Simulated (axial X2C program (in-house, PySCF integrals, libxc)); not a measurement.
## Run report: ReGe, relativistic diatomic calculation

System: ReGe, single determinant with M_S = 3/2 and |Λ| = 0.
Method: HF, spin-free X2C-1e, Re dyall-cv3z, Ge dyall-cv3z (cores contracted) (axial X2C program (in-house, PySCF integrals, libxc)).

**Input file**
```
{"zs": [75, 32], "q": 0, "bas": ["dyall-cv3z", "dyall-cv3z"], "levels": ["PBE0", "HF", "B97-3"], "cc": true, "r0": 2.52, "thr": -1.0, "nmax": 90, "npts": 10, "nst": 2, "ntry": 6}
```

The line is the task of a batch: nuclear charges, charge, bases, the levels to run, a first guess of the distance and further settings. This report covers HF without spin-orbit coupling. The log is that of the reference distance 2.303 Å.

The run was one of a batch that the task file lists, launched with:
```bash
python <driver script> task.json out
```

**The program's output**
```
spin-free X2C-1e  HF
basis functions 293  fitting functions 1507  grid points 5799
iter        total energy     max residual
   1     -18785.477560949     1.08e+00
   2     -18785.546019850     1.62e-02
   3     -18785.557964692     1.68e-02
   4     -18785.563077602     4.79e-03
   5     -18785.569027331     3.50e-03
   6     -18785.573953347     2.43e-03
   7     -18785.575161026     2.08e-03
   8     -18785.575597368     1.72e-03
   9     -18785.575995412     8.80e-04
  10     -18785.576171957     3.46e-04
  11     -18785.576195775     1.52e-04
  12     -18785.576199655     6.14e-05
  13     -18785.576200209     3.29e-05
  14     -18785.576200320     1.41e-05
  15     -18785.576200349     6.79e-06
  16     -18785.576200353     2.42e-06
  17     -18785.576200354     9.59e-07
converged
one-electron -26928.42411640  Coulomb 8001.70846198  exact exchange -410.32615871  xc functional 0.00000000  nuclear repulsion 551.46561277
correlated 11  virtual 351  natural virtual 89  E(MP2) -0.207730974  MP2 remainder -0.011881294
iter   CCSD correlation   residual
   1     -0.206610998   1.46e-01
   2     -0.215771648   8.82e-02
   3     -0.223411996   6.20e-02
   4     -0.228405005   3.66e-02
   5     -0.229930580   1.53e-02
   6     -0.230236106   7.24e-03
   7     -0.230372985   3.41e-03
   8     -0.230350767   1.41e-03
   9     -0.230365376   6.09e-04
  10     -0.230365803   2.64e-04
  11     -0.230365922   1.18e-04
  12     -0.230366908   5.03e-05
  13     -0.230367598   2.48e-05
  14     -0.230368608   1.12e-05
  15     -0.230369032   5.02e-06
  16     -0.230369236   2.18e-06
  17     -0.230369242   8.87e-07
(T) -0.013896266110126017  T1 0.1104  D1 0.1772  max T2 0.079
```

**The points of the curve**

```
R (Å)    E (hartree)  dipole (D; origin at the first atom, positive when the second is positive)  highest filled (eV)  lowest empty (eV)
2.165  −18785.553066                                                                       −2.46                −7.96               0.09
2.234  −18785.566568                                                                       −2.55                −7.95               0.11
2.303  −18785.576200                                                                       −2.66                −7.81               0.12
2.384  −18785.583706                                                                       −2.83                −7.66               0.14
2.464  −18785.588185                                                                       −3.03                −7.53               0.14
```

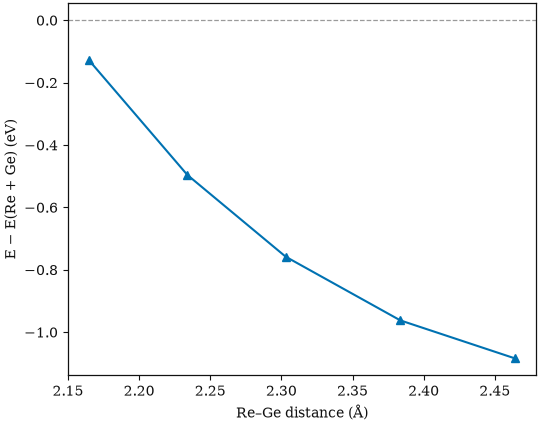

Fig. 1: Energy at 5 bond lengths, for one set of occupations held fixed; the line joins the points. The lowest point is at 2.46 Å, the end of the range, so no minimum is bracketed. The lowest point lies 1.08 eV below Re + Ge.

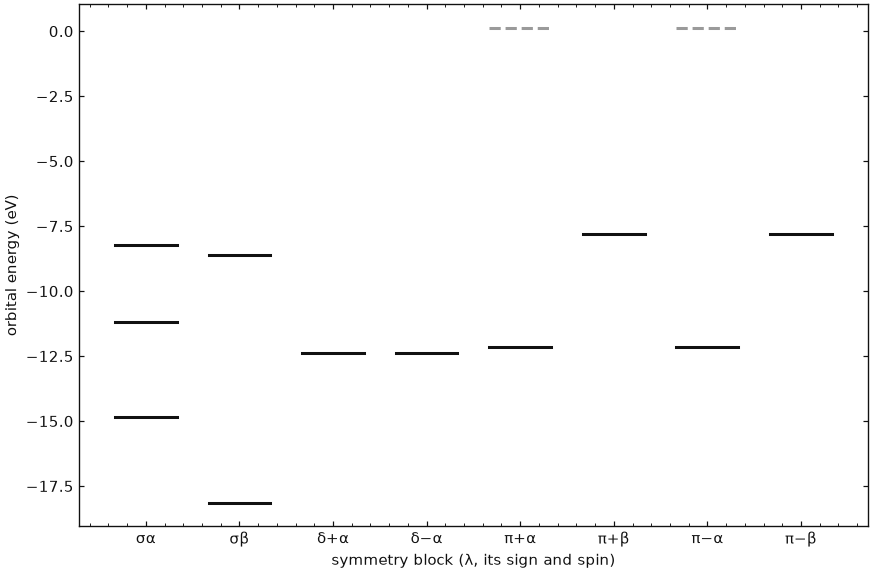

Fig. 2: Orbital energies near the frontier at 2.30 Å, filled (solid) and empty (dashed); a label such as π−α means λ = −1 and α spin. The highest filled orbital (π+β; 62 % Ge p, 22 % Re d) lies at −7.81 eV, the lowest empty one (π+α; 80 % Re p, 19 % Ge p) at 0.12 eV.

**Key numbers**

- outcome: converged
- largest ⟨S²⟩ along the curve: 6.01
- hardware: 1 thread of Intel Xeon (Emerald Rapids), 16 GiB of memory available, shared host
- wall time: 5.9 s
- peak memory: 0.79 GiB

**Remarks**

Hartree–Fock lacks correlation, so it usually binds too weakly. ⟨S²⟩ reaches 6.01 where a pure state of this multiplicity has 3.75, so the determinant is spin-contaminated. To bear in mind: 5 of the 10 points asked for were kept.
